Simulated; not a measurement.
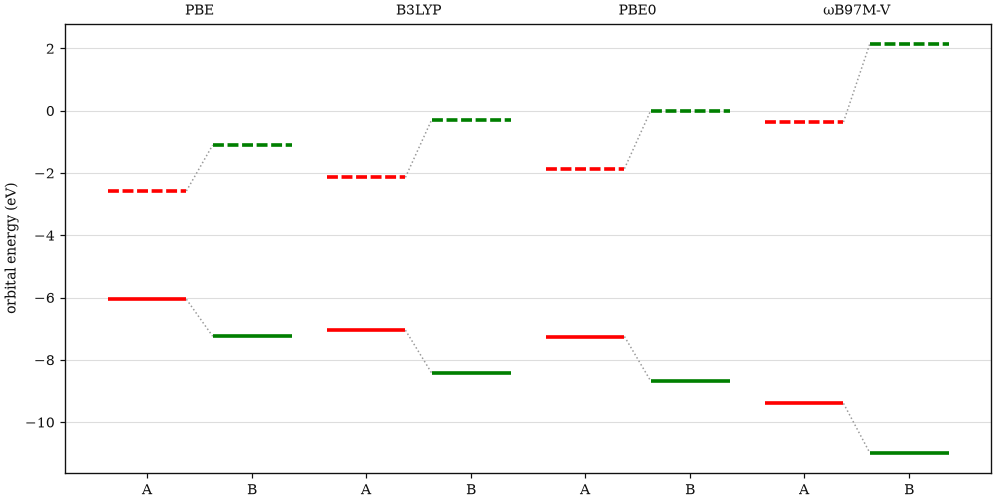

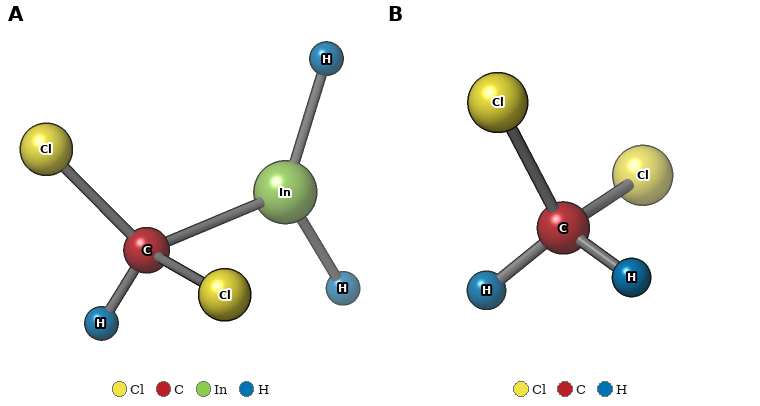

One change: A, CH₃Cl₂In (SMILES Cl[CH](Cl)[InH2]), becomes B, CH₂Cl₂ (SMILES ClCCl). InH₂ on C is replaced by H. HOMO (solid) and LUMO (dashed) computed in def2-TZVPP at PBE0-D4/def2-TZVP geometries, both minima by their frequencies, gas phase. Empty levels above zero depend strongly on the basis.

### What does the change do to HOMO and LUMO?

PBE: the HOMO falls by 1.19 eV, the LUMO rises by 1.47 eV, and the separation goes from 3.48 to 6.14 eV. B3LYP: the HOMO falls by 1.38 eV, the LUMO rises by 1.85 eV, and the separation goes from 4.91 to 8.14 eV. PBE0: the HOMO falls by 1.43 eV, the LUMO rises by 1.87 eV, and the separation goes from 5.39 to 8.69 eV. ωB97M-V: the HOMO falls by 1.59 eV, the LUMO rises by 2.51 eV, and the separation goes from 9.03 to 13.12 eV.

### Do the functionals agree on the effect?

They agree on the direction for both levels; the HOMO shift lies between −1.59 and −1.19 eV and the LUMO shift between 1.47 and 2.51 eV, while the separations themselves differ by up to 7.0 eV between functionals.

Caveats: core potentials past krypton; spin-orbit coupling is left out, and with In it can shift these values.
